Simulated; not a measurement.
**Geometry relaxation of Ta**

The run: geometry relaxation of Ta (1 atom in the cell). Method and program: DFT, PBE, PAW with the program's earlier generated frozen-core files (soft_1), scalar-relativistic, PAW set soft_1, no spin polarisation.

The structure was built on a prototype by a generator; it need not be a known phase. It belongs to a series of runs on one base structure; here: cell and atoms relaxed from a first guess.

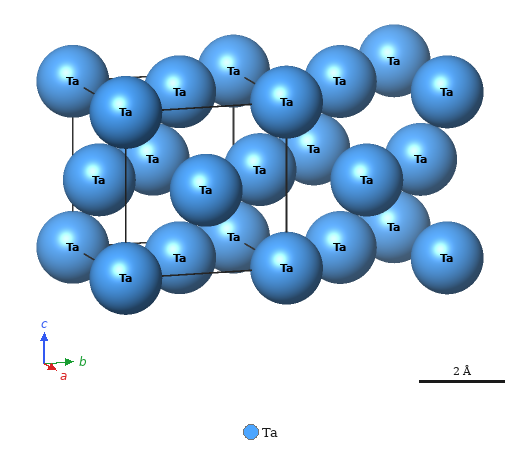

The starting structure (spheres-only view of the cell 4 times as large as that of the calculation, set on its symmetry axes, repeated 1 × 2 × 1, seen slightly off an axis). An atom can appear more than once, as a periodic image.

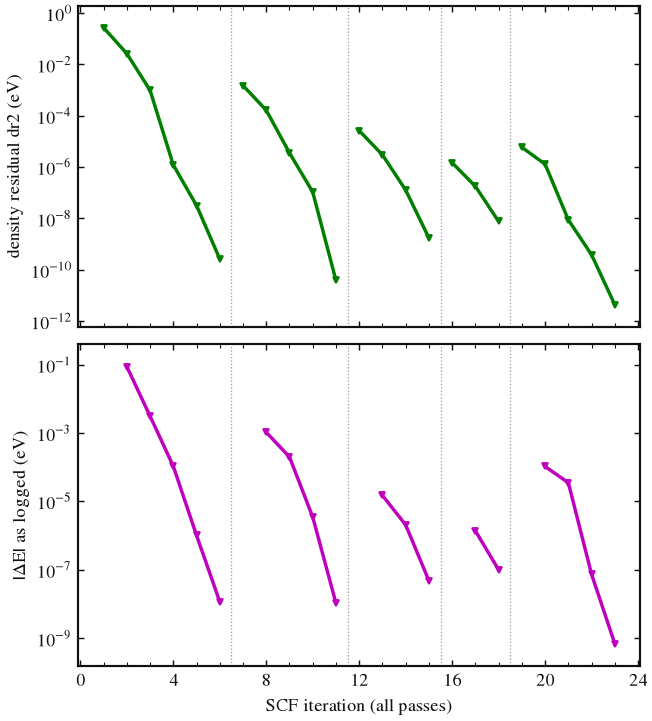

Convergence of the self-consistent field: density residual dr2 and size of the energy change against the SCF iteration. The dotted lines part the SCF passes of the relaxation: geometry steps, rejected trials and re-solves on a re-selected basis. The 5 passes take 3 to 6 iterations each, 23 in all.

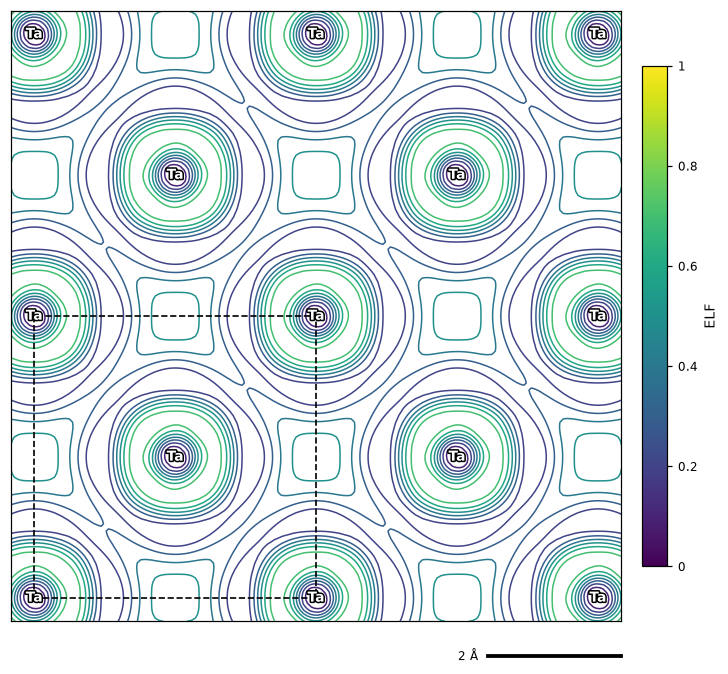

Electron localisation function on the (100) plane of the conventional cell. Ta–Ta (2.99 Å): the ELF is about 0.30 at the midpoint; no shared electron pair. 5. The strong features right at Ta lie inside the PAW spheres (semicore, d or f shells) and say nothing about bonding. In a PAW calculation such maps are meaningful between the atoms, not at the nuclei.

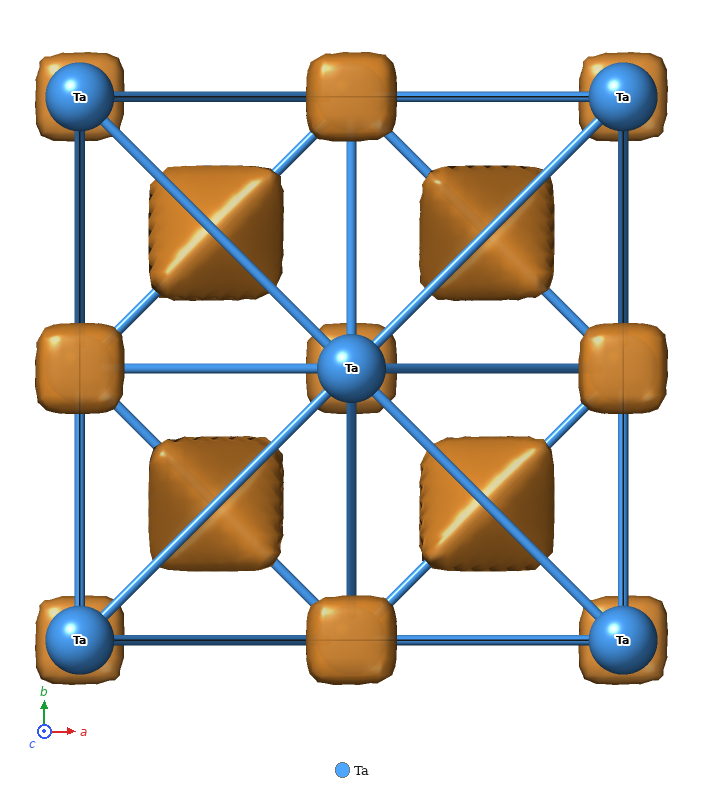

Isosurface of the ELF at 0.5 (orange), seen along the c axis. Core shells and regions of very low density are left out. Sticks mark near contacts. The outline is the cell set on symmetry axes. Profiles from the grid: Ta–Ta (2.99 Å): the ELF is about 0.30 at the midpoint; no shared electron pair.

The input and output of the run follow.

**Input file**
```yaml
crystal:
  lattice:
    - [0.0, 1.9968383935, 1.9968383935]
    - [1.9968383935, 0.0, 1.9968383935]
    - [1.9968383935, 1.9968383935, 0.0]
  atoms:
    - { symbol: Ta, position: [0.0, 0.0, 0.0] }
kpoints:
  mp_grid: { grid: [14, 14, 14] }
scf:
  occupations: { method: fermi_dirac, width: 0.05 }
hamiltonian:
  xc: pbe
  pseudopotentials: { kind: paw, paw: { folder: soft_1 } }
output:
  forces: true
  stress: true
  write_density: true
  write_potential: true
  elf: true
  volumetric_format: npy
relax:
  f_tol: 0.005
  max_steps: 80
  cell: {}
```

Run as:
```bash
dft run input.yaml --threads 1 --pin off --max-ram 2048MiB --backend cpu --events-out ev --progress --plain --runs-dir out
```

**The program's output**
```
Engine: dft, aarch64-unknown-linux-gnu
Pseudopotentials: kind: paw
Pseudopotential: Ta, paw, valence charge 13, recommended cutoff 420 eV (normal), [file]
Functional definition: PBE
  parameter kappa = 0.804
  parameter beta = 0.06672455060314922
  exchange = pbe_x(kappa = kappa, mu = beta*pi^2/3)
  correlation = pbe_c(beta = beta)
Crystal: 1 atoms, lattice volume = 15.924 Å³
Basis set: ecut = 420 eV, 331 PW (Γ), exchange–correlation on 40×40×40 points (8 copies of the dense FFT grid, shifted against one another)
Bands: 11, of which v1, the nominal top of the filled ones, is band 7 counted from 1 (6 counted from 0)
Symmetry: 48 space group operations
Space group: Fm-3m (ITA 225), of the structure as read, at distance tolerance 2.5e-5 Å
k-points: 104 of 2744
Non-local potential: Ta, projectors of the file, l = 0: 3, l = 1: 2, l = 2: 2, l = 3: 1
PAW form: soft (Blöchl's): semilocal exchange-correlation on the pseudo side does not see the compensation charge
PAW one-centre angular grid: Ta, 590 points (default); XC on 64 Gauss nodes
Initial density: superposition of atomic densities (chi_scale 0.1, normalization cell)
Initial wavefunctions: pseudopotential atomic-orbital guess
Functional: x = pbe(κ = 0.804, μ = 0.2195149727645171), c = pbe(β = 0.06672455060314922)
SCF iter   1: F=—  HF=-9932.745419 eV  |F-HF|=—  |Δ(HF+E_count)|=         —  Δρ=4.37e-2  dr2=2.69e-1  ethr=3.10e-3  ⟨swp⟩=5.4  Hψ=5940  notcnv=0
preconditioner: auto → none  [metal: Δε(μ)=0.051 eV  Ē_g=9.341 eV  σ=0.050 eV  W_gap=0.25  n_scr=0 (ndim 8)  ℏωp=20.8 eV  f_vac=0.000  D(μ)=1.06/eV (n_scr^D=14)]
SCF iter   2: F=—  HF=-9932.658075 eV  |F-HF|=—  |Δ(HF+E_count)|=   8.73e-2  Δρ=1.73e-2  dr2=2.64e-2  ethr=2.07e-3  ⟨swp⟩=2.5  Hψ=2601  notcnv=0  defer=9
SCF iter   3: F=—  HF=-9932.654952 eV  |F-HF|=—  |Δ(HF+E_count)|=   3.12e-3  Δρ=4.08e-3  dr2=9.83e-4  ethr=2.03e-4  ⟨swp⟩=2.9  Hψ=2003  notcnv=0  defer=9
SCF iter   4: F=—  HF=-9932.655059 eV  |F-HF|=—  |Δ(HF+E_count)|=   1.07e-4  Δρ=1.68e-4  dr2=1.21e-6  ethr=7.56e-6  ⟨swp⟩=1.0  Hψ=1135  notcnv=0  defer=9
SCF iter   5: F=—  HF=-9932.655060 eV  |F-HF|=—  |Δ(HF+E_count)|=   1.02e-6  Δρ=2.81e-5  dr2=3.19e-8  ethr=7.69e-10  ⟨swp⟩=8.0  Hψ=6280  notcnv=0
SCF iter   6: F=-9932.655060 eV  HF=-9932.655060 eV  |F-HF|=1.73e-10  |Δ(HF+E_count)|=   1.17e-8  Δρ=2.99e-6  dr2=2.64e-10  ethr=2.45e-10  ⟨swp⟩=4.7  Hψ=5516  notcnv=0
SCF 1 converged in 6 iterations: F = -9932.655060 eV  dr2 = 2.64e-10
  greatest PAW one-centre occupation: 0.999 electrons in one spin orbital (limit 2), on the Ta atom at site 0 (counted from 0), in its partial waves of l = 0
relax step   1: F+E_penalty+E_count = -9932.65505964 eV  Δ(F+E_penalty+E_count) = +0.000e0 eV  max|allowed force component| = 0.000e0 eV/Å  Δτ_max = 0.0000 Å  P = +43.041 GPa  Ω = 15.924 Å³  (6 SCF iters, dr2 threshold 1.00e-7 eV, accepted)
Crystal: 1 atoms, lattice volume = 18.369 Å³
Basis set: ecut = 420 eV, 339 PW (Γ), exchange–correlation on 40×40×40 points (8 copies of the dense FFT grid, shifted against one another)
Initial density: handed on by an earlier stage of this run
Initial wavefunctions: those handed on with the density
iter 1 solved again at ethr=1.17e-5 eV; its pass at ethr=3.10e-3 eV (dr2=1.52e-3 eV) is discarded
SCF iter   1: F=—  HF=-9932.991539 eV  |F-HF|=—  |Δ(HF+E_count)|=         —  Δρ=3.92e-3  dr2=1.50e-3  ethr=1.17e-5  ⟨swp⟩=1.0  Hψ=8127  notcnv=0
preconditioner: auto → none  [metal: Δε(μ)=0.065 eV  Ē_g=8.022 eV  σ=0.050 eV  W_gap=0.32  n_scr=0 (ndim 8)  ℏωp=19.4 eV  f_vac=0.000  D(μ)=1.14/eV (n_scr^D=14)]
SCF iter   2: F=—  HF=-9932.990486 eV  |F-HF|=—  |Δ(HF+E_count)|=   1.05e-3  Δρ=1.70e-3  dr2=1.64e-4  ethr=1.15e-5  ⟨swp⟩=2.1  Hψ=1361  notcnv=0
SCF iter   3: F=—  HF=-9932.990287 eV  |F-HF|=—  |Δ(HF+E_count)|=   1.99e-4  Δρ=2.56e-4  dr2=3.56e-6  ethr=1.26e-6  ⟨swp⟩=2.3  Hψ=1644  notcnv=0
SCF iter   4: F=—  HF=-9932.990284 eV  |F-HF|=—  |Δ(HF+E_count)|=   3.50e-6  Δρ=3.32e-5  dr2=1.07e-7  ethr=2.74e-8  ⟨swp⟩=2.2  Hψ=1492  notcnv=0
SCF iter   5: F=-9932.990284 eV  HF=-9932.990284 eV  |F-HF|=3.64e-12  |Δ(HF+E_count)|=   1.06e-8  Δρ=7.34e-7  dr2=3.85e-11  ethr=7.69e-10  ⟨swp⟩=6.7  Hψ=4941  notcnv=0
SCF 2 converged in 5 iterations: F = -9932.990284 eV  dr2 = 3.85e-11
relax step   2: F+E_penalty+E_count = -9932.99028372 eV  Δ(F+E_penalty+E_count) = -3.352e-1 eV  max|allowed force component| = 0.000e0 eV/Å  Δτ_max = 0.0000 Å  P = +4.863 GPa  Ω = 18.369 Å³  energy of the carried Pulay correction = -7.044e-4 eV  (5 SCF iters, dr2 threshold 1.00e-7 eV, accepted)
Crystal: 1 atoms, lattice volume = 18.734 Å³
iter 1 solved again at ethr=2.30e-7 eV; its pass at ethr=3.10e-3 eV (dr2=2.99e-5 eV) is discarded
SCF iter   1: F=—  HF=-9932.996715 eV  |F-HF|=—  |Δ(HF+E_count)|=         —  Δρ=5.09e-4  dr2=2.63e-5  ethr=2.30e-7  ⟨swp⟩=2.0  Hψ=8099  notcnv=0
preconditioner: auto → none  [metal: Δε(μ)=0.041 eV  Ē_g=7.854 eV  σ=0.050 eV  W_gap=0.20  n_scr=0 (ndim 8)  ℏωp=19.2 eV  f_vac=0.000  D(μ)=1.15/eV (n_scr^D=14)]
SCF iter   2: F=—  HF=-9932.996700 eV  |F-HF|=—  |Δ(HF+E_count)|=   1.50e-5  Δρ=2.22e-4  dr2=3.00e-6  ethr=2.02e-7  ⟨swp⟩=2.3  Hψ=1467  notcnv=0
SCF iter   3: F=—  HF=-9932.996698 eV  |F-HF|=—  |Δ(HF+E_count)|=   2.06e-6  Δρ=4.40e-5  dr2=1.27e-7  ethr=2.31e-8  ⟨swp⟩=1.9  Hψ=1268  notcnv=0
SCF iter   4: F=-9932.996698 eV  HF=-9932.996698 eV  |F-HF|=1.93e-10  |Δ(HF+E_count)|=   4.81e-8  Δρ=3.76e-6  dr2=1.73e-9  ethr=7.69e-10  ⟨swp⟩=6.9  Hψ=5040  notcnv=0
SCF 3 converged in 4 iterations: F = -9932.996698 eV  dr2 = 1.73e-9
relax step   3: F+E_penalty+E_count = -9932.99669761 eV  Δ(F+E_penalty+E_count) = -6.414e-3 eV  max|allowed force component| = 0.000e0 eV/Å  Δτ_max = 0.0000 Å  P = +0.898 GPa  Ω = 18.734 Å³  energy of the carried Pulay correction = -8.014e-4 eV  (4 SCF iters, dr2 threshold 1.00e-7 eV, accepted)
Crystal: 1 atoms, lattice volume = 18.823 Å³
iter 1 solved again at ethr=1.09e-8 eV; its pass at ethr=3.10e-3 eV (dr2=1.42e-6 eV) is discarded
SCF iter   1: F=—  HF=-9932.996920 eV  |F-HF|=—  |Δ(HF+E_count)|=         —  Δρ=1.21e-4  dr2=1.47e-6  ethr=1.09e-8  ⟨swp⟩=2.0  Hψ=7520  notcnv=0
preconditioner: auto → none  [metal: Δε(μ)=0.033 eV  Ē_g=7.815 eV  σ=0.050 eV  W_gap=0.16  n_scr=0 (ndim 8)  ℏωp=19.1 eV  f_vac=0.000  D(μ)=1.15/eV (n_scr^D=14)]
SCF iter   2: F=—  HF=-9932.996919 eV  |F-HF|=—  |Δ(HF+E_count)|=   1.38e-6  Δρ=5.35e-5  dr2=1.78e-7  ethr=1.09e-8  ⟨swp⟩=2.3  Hψ=1467  notcnv=0
SCF iter   3: F=-9932.996919 eV  HF=-9932.996919 eV  |F-HF|=2.20e-9  |Δ(HF+E_count)|=   1.00e-7  Δρ=1.07e-5  dr2=7.63e-9  ethr=7.69e-10  ⟨swp⟩=6.9  Hψ=5050  notcnv=0
SCF 4 converged in 3 iterations: F = -9932.996919 eV  dr2 = 7.63e-9
relax step   4: F+E_penalty+E_count = -9932.99691899 eV  Δ(F+E_penalty+E_count) = -2.214e-4 eV  max|allowed force component| = 0.000e0 eV/Å  Δτ_max = 0.0000 Å  P = -0.011 GPa  Ω = 18.823 Å³  energy of the carried Pulay correction = -8.246e-4 eV  (3 SCF iters, dr2 threshold 1.00e-7 eV, accepted)
Initial wavefunctions: pseudopotential atomic-orbital guess (no wavefunctions were taken with the density)
iter 1 solved again at ethr=8.13e-8 eV; its pass at ethr=3.10e-3 eV (dr2=1.06e-5 eV) is discarded
SCF iter   1: F=—  HF=-9932.997731 eV  |F-HF|=—  |Δ(HF+E_count)|=         —  Δρ=7.79e-4  dr2=5.88e-6  ethr=8.13e-8  ⟨swp⟩=3.0  Hψ=9061  notcnv=0
preconditioner: auto → none  [metal: Δε(μ)=0.033 eV  Ē_g=7.814 eV  σ=0.050 eV  W_gap=0.16  n_scr=0 (ndim 8)  ℏωp=19.1 eV  f_vac=0.000  D(μ)=1.15/eV (n_scr^D=14)]
SCF iter   2: F=—  HF=-9932.997836 eV  |F-HF|=—  |Δ(HF+E_count)|=   1.05e-4  Δρ=3.86e-4  dr2=1.30e-6  ethr=4.52e-8  ⟨swp⟩=1.0  Hψ=1144  notcnv=0
SCF iter   3: F=—  HF=-9932.997871 eV  |F-HF|=—  |Δ(HF+E_count)|=   3.51e-5  Δρ=1.80e-5  dr2=8.77e-9  ethr=1.00e-8  ⟨swp⟩=2.0  Hψ=1780  notcnv=0
SCF iter   4: F=—  HF=-9932.997871 eV  |F-HF|=—  |Δ(HF+E_count)|=   7.36e-8  Δρ=2.57e-6  dr2=3.84e-10  ethr=6.75e-11  ⟨swp⟩=2.1  Hψ=1656  notcnv=0
SCF iter   5: F=-9932.997871 eV  HF=-9932.997871 eV  |F-HF|=3.64e-12  |Δ(HF+E_count)|=  6.91e-10  Δρ=2.72e-7  dr2=4.31e-12  ethr=1.00e-12  ⟨swp⟩=3.9  Hψ=5072  notcnv=0
SCF 5 converged in 5 iterations: F = -9932.997871 eV  dr2 = 4.31e-12
relax step   5: F+E_penalty+E_count = -9932.99787093 eV  Δ(F+E_penalty+E_count) = -9.519e-4 eV  max|allowed force component| = 0.000e0 eV/Å  Δτ_max = 0.0000 Å  P = +0.011 GPa  Ω = 18.823 Å³  stress off target by 1.09e-2 GPa  SCF on the basis re-selected at this cell (its energy is not comparable with the rows above)  (5 SCF iters)
basis re-selected at this cell: Δ(F+E_penalty+E_count) = -9.519e-4 eV, ΔP = +0.022 GPa vs the last step (what re-selecting the basis moved, of the pressure what is left beyond the Pulay correction that the steps carried, after the strain that the cell walked since its last selection, with what the two solves' SCF thresholds leave and, on support functions, any second-order correction that the steps lacked; it is no measure of the basis error at this ecutwfc). This SCF's stress stands 1.09e-2 GPa from its target on what of the cell is left free (relax.cell.stress_tol is 5.00e-2 GPa) and its largest allowed force component is 0.00e0 eV/Å (relax.f_tol is 5.00e-3 eV/Å): within both
SCF converged after 5 iterations
Free energy (F): -9932.997871 eV
Harris-Foulkes:  -9932.997871 eV  (|F-HF|=3.64e-12)
Internal energy: -9932.988061 eV  (E = F + TS)
E sigma→0 (E₀):  -9932.992966 eV
Entropy (-TS):   -0.009809 eV (-9.809 meV/atom)
Fermi energy:    17.963747 eV
--- Per-component energies (eV) ---
  E_band       = -117.312934
  E_kinetic    = 391.670822
  E_local      = -572.419377  (includes V_loc(G=0)·N_el)
  E_nonlocal   = -11.026217
  E_hartree    = 205.139906
  E_xc         = -320.627166
  E_vxc        = -232.795243  (∫ρ·V_xc dr)
  E_paw        = -8304.582495  (= ΣΔE_a)
  E_vpaw       = -103.022794  (= ΣTr[D̂ρ^β])
  E_aug_tail   = 0.000094  (compensation charges beyond the density's cutoff)
  E_ewald      = -1321.143629
  E_smearing   = -0.009809  (= −TS)
  E_closure    = 0.000000  (closes the sum)
  Σ components = -9932.997871   (vs F -9932.997871, Δ=0.00e0)
--- Forces (eV/Å), atoms counted from 1 ---
  atom   1  Ta    -0.00000000     0.00000000     0.00000000
  max |Σ_I F_I| component: 4.72e-32 eV/Å
--- Stress (GPa, compression-positive) ---
        0.010905      -0.000000      -0.000000
       -0.000000       0.010905       0.000000
       -0.000000       0.000000       0.010905
  P = ⅓ Tr σ = 0.0109 GPa (0.109 kbar)
--- Band table (eV; the first three rows and the last of 104) ---
  k-point 0: bands = ["-49.6308", "-15.6136", "-15.6136", "-15.6136", "9.8417", "18.4069", "18.4069", "18.4069", "21.4015", "21.4015", "30.0548"]
  k-point 1: bands = ["-49.6265", "-15.6672", "-15.6204", "-15.6204", "10.0451", "18.2301", "18.5031", "18.5031", "21.3068", "21.3068", "30.4768"]
  k-point 2: bands = ["-49.6145", "-15.8153", "-15.6394", "-15.6394", "10.6222", "17.8107", "18.7245", "18.7245", "21.1404", "21.1404", "31.4116"]
  k-point 103: bands = ["-49.5145", "-16.3415", "-16.2117", "-15.9928", "15.0856", "16.2490", "17.4064", "20.1317", "24.4278", "27.6943", "27.7261"]
--- Relaxed structure (4 steps of the walk, 4 accepted, 1 SCFs on fresh bases) ---
  F+E_penalty+E_count = -9932.99787093 eV   max|allowed force component| = 0.000e0 eV/Å   (the final SCF, on the basis selected at the relaxed cell)
  cell:  # Å, volume = 18.8232 Å³
    - [1.9426105910287736e-34, 2.1113233634338555, 2.1113233634338555]
    - [2.111323363433855, -3.343837931461026e-35, 2.1113233634338555]
    - [2.111323363433855, 2.1113233634338555, 1.257919970621099e-34]
  atoms:
    - { symbol: Ta, position: [0.0, 0.0, 0.0] }
```

**File rho_z.tsv**
```
# z_ang	rho[e/angstrom^3]
# format = dft-planar-average/11
# lattice	0.000000000	2.111323363	2.111323363
# lattice	2.111323363	-0.000000000	2.111323363
# lattice	2.111323363	2.111323363	0.000000000
# sites	1
# site	73	0.000000000	0.000000000	0.000000000
0.000000	1.245655e0
0.149293	1.224913e0
0.298586	1.152410e0
0.447879	1.014030e0
0.597172	8.218045e-1
0.746466	6.179217e-1
0.895759	4.492835e-1
1.045052	3.399316e-1
1.194345	2.824477e-1
1.343638	2.563833e-1
1.492931	2.488118e-1
1.642224	2.563833e-1
1.791517	2.824477e-1
1.940810	3.399316e-1
2.090103	4.492835e-1
2.239397	6.179217e-1
2.388690	8.218045e-1
2.537983	1.014030e0
2.687276	1.152410e0
2.836569	1.224913e0
```

**Trajectory as extended XYZ (Å, eV, eV/Å), 5 frames, from step=1 to step=5**
```
1
Lattice="0.0000 1.9968 1.9968 1.9968 0.0000 1.9968 1.9968 1.9968 0.0000" Properties=species:S:1:pos:R:3:forces:R:3 step=1 energy=-9932.65506 pressure_GPa=43.04
Ta    0.0000    0.0000    0.0000    0.0000   0.0000   0.0000
1
Lattice="0.0000 2.0942 2.0942 2.0942 0.0000 2.0942 2.0942 2.0942 0.0000" Properties=species:S:1:pos:R:3:forces:R:3 step=2 energy=-9932.99028 pressure_GPa=4.86
Ta    0.0000    0.0000    0.0000    0.0000   0.0000   0.0000
1
Lattice="0.0000 2.1080 2.1080 2.1080 0.0000 2.1080 2.1080 2.1080 0.0000" Properties=species:S:1:pos:R:3:forces:R:3 step=3 energy=-9932.99670 pressure_GPa=0.90
Ta    0.0000    0.0000    0.0000    0.0000   0.0000   0.0000
1
Lattice="0.0000 2.1113 2.1113 2.1113 0.0000 2.1113 2.1113 2.1113 0.0000" Properties=species:S:1:pos:R:3:forces:R:3 step=4 energy=-9932.99692 pressure_GPa=-0.01
Ta    0.0000    0.0000    0.0000    0.0000   0.0000   0.0000
1
Lattice="0.0000 2.1113 2.1113 2.1113 0.0000 2.1113 2.1113 2.1113 0.0000" Properties=species:S:1:pos:R:3:forces:R:3 step=5 energy=-9932.99787 pressure_GPa=0.01
Ta    0.0000    0.0000    0.0000    0.0000   0.0000   0.0000
```

**Results in brief**

| quantity | value |
| --- | --- |
| outcome | converged |
| space group (tolerance 0.01 Å) | Fm-3m (225) |
| electrons treated | 13 |
| free energy | −9932.9979 eV |
| Fermi energy | 17.964 eV |
| pressure | 0.01 GPa |
| final volume | 18.82 Å³ |
| largest force (length of the vector) at the end | under 0.001 eV/Å |
| final cell | a = 2.986 Å, b = 2.986 Å, c = 2.986 Å, α = 60.00°, β = 60.00°, γ = 60.00° |
| hardware | 1 thread of Arm Neoverse V2, 24 GiB of memory available, shared host |
| wall time | 4.3 s |
| peak memory | 0.28 GiB |

**Remarks**

Spin–orbit coupling is left out, which matters for Ta.
